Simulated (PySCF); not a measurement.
# BH₇O₄Si₃ (SMILES B[Si]1(O)O[SiH2]O[SiH2]O1): what the fields show

```xyz
15

O    -0.4547   -0.3830   -1.2562
Si   -1.9272    0.2631   -0.8384
O    -1.9103    0.5288    0.8033
Si   -0.7548    0.2372    1.9636
O     0.5849   -0.3738    1.1945
Si    0.9821   -0.5559   -0.4195
O     1.6016   -2.0573   -0.6895
B     2.2891    0.8675   -0.9324
H    -2.1329    1.5574   -1.5401
H    -2.9998   -0.7087   -1.1758
H    -0.4115    1.5144    2.6419
H    -1.2647   -0.7677    2.9326
H     1.0283   -2.8106   -0.5166
H     1.9314    2.0215   -0.8902
H     3.4274    0.6417   -1.2622
```

Geometry: PBE0-D3(BJ)/def2-SVP.

The calculation used PBE0/pcSseg-1, SCF density, gas phase, non-relativistic in PySCF 2.14.0.

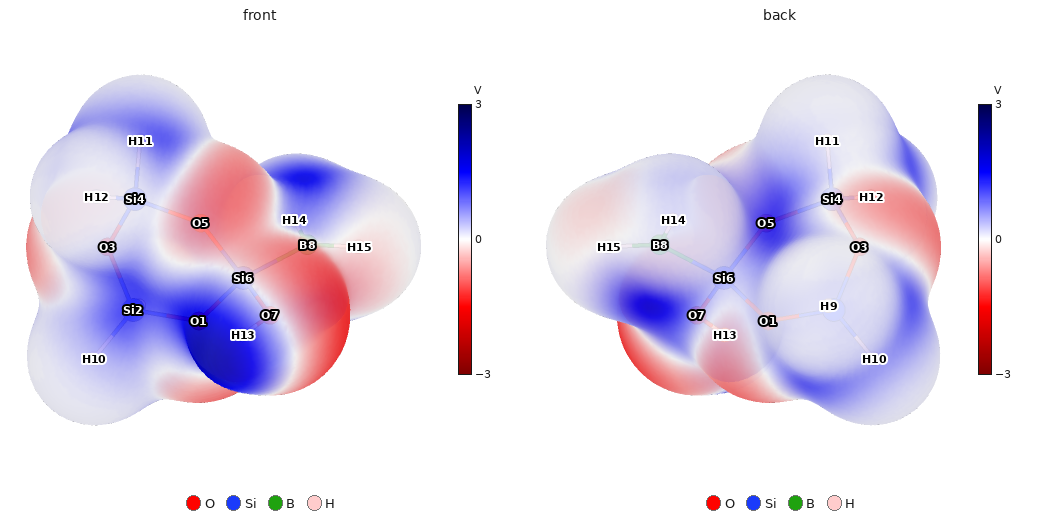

Figure 1. The electrostatic potential painted on the density surface at 0.001 e/bohr³, seen from the front and from behind; the colour scale runs from red (negative) to blue (positive).

Which sites attract a positive test charge, and which a negative one?

Answer. A positive charge is drawn to the negative regions and a negative charge to the positive ones. The most negative region (about −1.2 V) lies over O7, the most positive (about +2.1 V) over H13. O7 is a likely acceptor of a hydrogen bond.

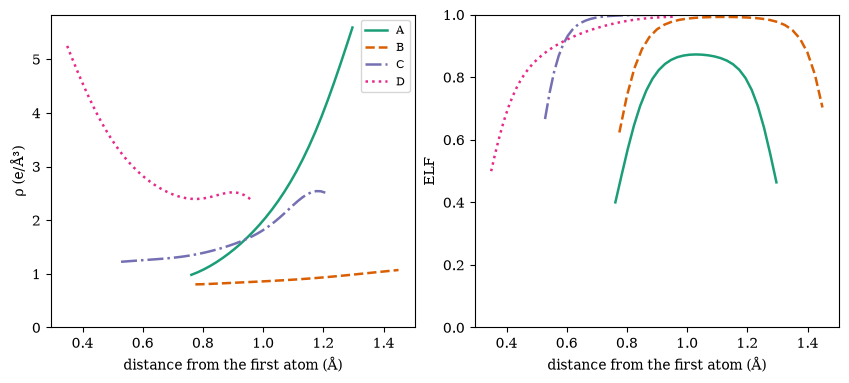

Figure 2. Electron density and ELF along straight lines between neighbouring atoms. The curves leave out the atomic cores.

Which curve belongs to which contact (B–H, O–H, Si–B and Si–O)? The first atom named is at distance zero.

Answer. Curve A: Si–O (1.65 Å): ρ at the midpoint is about 1.1 e/Å³; the ELF peaks at about 0.85 between the atoms (a shared but strongly polarised pair). Curve B: Si–B (2.00 Å): ρ at the midpoint is about 0.86 e/Å³; the ELF peaks at about 1 between the atoms (a shared electron pair). Curve C: B–H (1.21 Å): ρ is about 1.3 e/Å³ halfway; the ELF climbs to about 1 towards the hydrogen, as it does in any bond to H: an ordinary covalent bond to hydrogen. Curve D: O–H (0.96 Å): ρ is about 3.6 e/Å³ halfway; the ELF climbs to about 1 towards the hydrogen (a covalent bond by its length).

The PBE0/pcSseg-1 NMR shielding run behind this (15 atoms in its input) took 41 s of wall time on one thread of Arm Neoverse V2, with a peak memory of 0.97 GiB. The host was shared, so the time is rough.
